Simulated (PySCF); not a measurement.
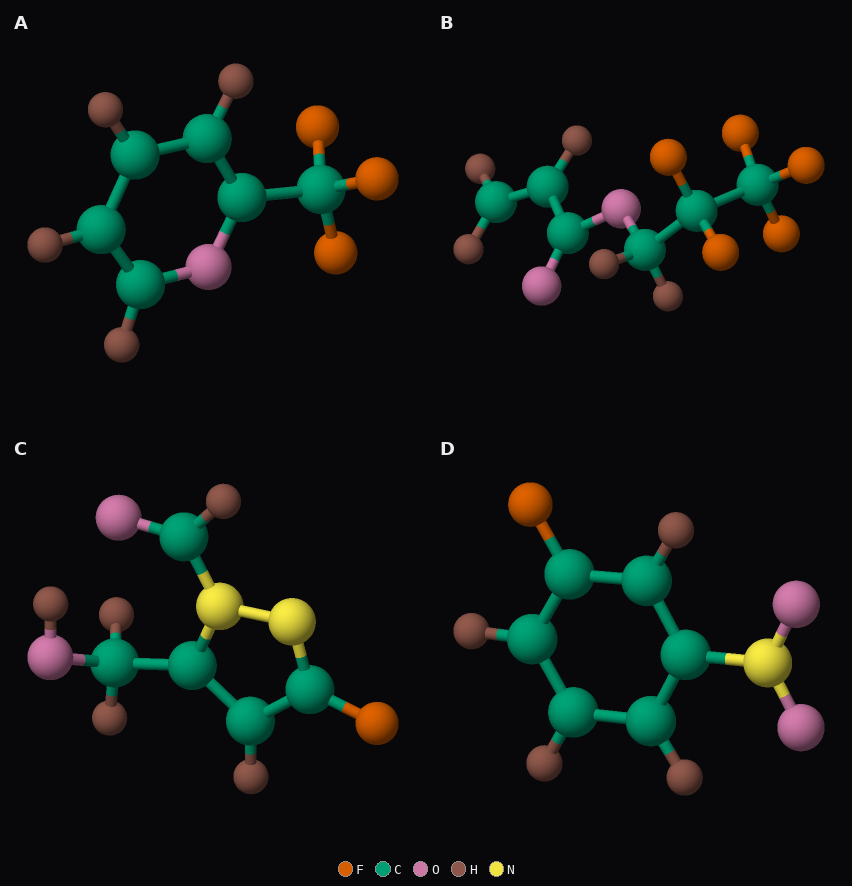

Source: calculation with PySCF.

```xyz
14
charge 1, multiplicity 1
F     2.6990    0.3604   -1.0592
C     2.2190   -0.1490    0.0619
F     2.6477    0.5694    1.0848
F     2.6043   -1.3966    0.1935
C     0.6895   -0.0621    0.0146
C    -0.0176    1.0941   -0.2236
C    -1.4138    1.0171   -0.2246
C    -2.0391   -0.2117    0.0128
C    -1.2446   -1.3107    0.2406
O     0.0709   -1.2017    0.2338
H     0.5153    2.0298   -0.4062
H    -2.0127    1.9131   -0.4110
H    -3.1255   -0.3197    0.0212
H    -1.5841   -2.3298    0.4393
```

### Which picture belongs to the input above?

A. The file holds C6H4F3O(+), `FC(F)(F)c1cccc[o+]1`.

Time and hardware: 4 timed runs behind this (inputs of 14 to 18 atoms) took 2.1 to 4 min of wall time each, on one thread of Intel Xeon Platinum 8259CL (where recorded). Some hosts were shared, so the times are rough.
